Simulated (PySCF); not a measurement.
# Two runs on GeH₄

System: GeH₄, SMILES [GeH4].
Method of the first run: RKS PBE0-D4/def2-TZVPP (PySCF 2.14.0).

The geometry comes from this level: PBE0-D4/def2-TZVPP. Text and figures count atoms from 1; the logs count them from 0 in places.

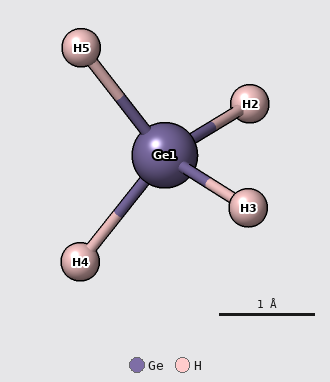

The input geometry (ball-and-stick view, seen at a tilt; atoms are numbered from 1 in the order of the input). Sticks mark near contacts. Bond lengths as drawn: Ge–H 1.53 Å.

## Input file, the first run
```python
import json, numpy as np
from pyscf import gto, scf, dft, mp, cc, lib
mol = gto.M(atom="""
Ge    -0.000011    -0.000040     0.000013
H     -0.618606    -0.883391    -1.090853
H      0.570280    -0.887130     1.113921
H     -1.077718     0.922970     0.582724
H      1.125999     0.847388    -0.605729
""", basis='def2-TZVPP', charge=0, spin=0, verbose=3, max_memory=4000)
def mean_field(mol):
    mf = dft.RKS(mol, xc='pbe0').density_fit()
    mf.grids.level = 4
    mf.disp = "d4"
    mf.conv_tol = 1e-10; mf.chkfile = None; mf.max_cycle = 100
    return mf
last = {}
def solved(mol):
    mf = mean_field(mol); mf.kernel(last.get('dm'))
    if not mf.converged: mf = mf.newton().run(mf.mo_coeff, mf.mo_occ).undo_soscf()
    assert mf.converged
    last['dm'] = mf.make_rdm1()
    return mf
out = {}
def energy(mol, gradient=False):
    mf = out['mf'] = solved(mol)
    e = mf.e_tot
    out.update(e=e, ref=mf.e_tot)
    if not gradient: return e
    return e, mf.nuc_grad_method().kernel()
print('Total energy: %.8f Eh' % energy(mol))
mf = out.pop('mf')
out['dipole'] = mf.dip_moment(unit='Debye').tolist()
h = mf.Hessian().kernel()
for i in range(mol.natm): h[i, i] -= h[i].sum(0)   # sum_rule: a rigid shift costs nothing (the analytic Hessian lacks the grid's response)
d = np.random.default_rng(1).normal(size=(mol.natm, 3)); d *= 0.01 / np.linalg.norm(d); x = mol.atom_coords()   # check against two gradients
dg = (energy(mol.set_geom_(x + d, 'bohr', inplace=False).set(verbose=0), True)[1] - energy(mol.set_geom_(x - d, 'bohr', inplace=False).set(verbose=0), True)[1]) / 2; dg -= dg.mean(0)
off = np.linalg.norm(np.einsum('ijab,jb->ia', h, d) - dg) / np.linalg.norm(dg); print('Hessian against finite differences: %.4f' % off); assert off < 0.04
energy(mol.set(verbose=0)); out.pop('mf')
from pyscf.hessian import thermo
w = thermo.harmonic_analysis(mol, h, imaginary_freq=False)['freq_wavenumber']
print('Vibrations: ' + ' '.join('%.2f' % v for v in w) + ' cm-1, zero-point energy %.6f eV' % (w[w > 0].sum() / 2 / 8065.544))
out['hessian'] = h.transpose(0, 2, 1, 3).reshape(3 * mol.natm, -1).tolist()
out['x'] = mol.atom_coords(unit='angstrom').tolist()
json.dump(out, open('result.json', 'w'))
```

Command:
```bash
OMP_NUM_THREADS=2 python input.py
```

Hardware: 2 threads of Intel Xeon @ 2.50GHz (Skylake/Cascade Lake), 189 GiB of memory available, shared host.

## Output (the first run)
```
converged SCF energy = -2079.12068255941
Total energy: -2079.12068256 Eh
Dipole moment(X, Y, Z, Debye):  0.00000,  0.00000, -0.00001
WARN: DFTD4 does not support analytical Hessian, using finite difference.
Hessian against finite differences: 0.0001
Vibrations: 819.05 819.05 819.07 923.45 923.46 2156.00 2162.01 2162.09 2162.12 cm-1, zero-point energy 0.802569 eV
```

The input of the second run differs as follows (lines with − go, lines with + come):
```diff
-Ge    -0.000011    -0.000040     0.000013
-H     -0.618606    -0.883391    -1.090853
-H      0.570280    -0.887130     1.113921
-H     -1.077718     0.922970     0.582724
-H      1.125999     0.847388    -0.605729
+Ge    -0.000009    -0.000042     0.000046
+H     -0.622202    -0.888553    -1.097192
+H      0.573566    -0.892313     1.120477
+H     -1.084001     0.928382     0.586127
+H      1.132600     0.852313    -0.609211
-    mf = dft.RKS(mol, xc='pbe0').density_fit()
+    mf = dft.RKS(mol, xc='pbe').density_fit()
```

Predict how the results change.

The total energies belong to different methods, so their difference says nothing on which is more stable or more accurate. The functional changes from PBE0 to PBE.

## Output (the second run)
```
converged SCF energy = -2079.06043159303
Total energy: -2079.06043159 Eh
Dipole moment(X, Y, Z, Debye):  0.00000,  0.00000, -0.00001
WARN: DFTD4 does not support analytical Hessian, using finite difference.
Hessian against finite differences: 0.0002
Vibrations: 785.18 785.21 785.22 893.48 893.48 2084.30 2098.58 2098.60 2098.70 cm-1, zero-point energy 0.776312 eV
```

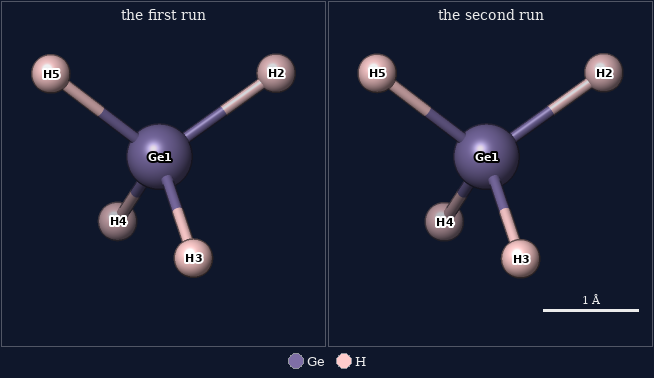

The two input geometries at one scale (ball-and-stick view, seen at a tilt). The largest moves after the best rigid fit, 0.009 Å, are those of H2, H3, H4 and H5. Ge stays in place. Among the contacts that change: Ge1–H2 1.534 → 1.543 Å.

## The two runs side by side

```csv
quantity,the first run,the second run
outcome,converged,converged
total energy (hartree),−2079.120683,−2079.060432
wall time (shared host),2.6 min,2.3 min
```
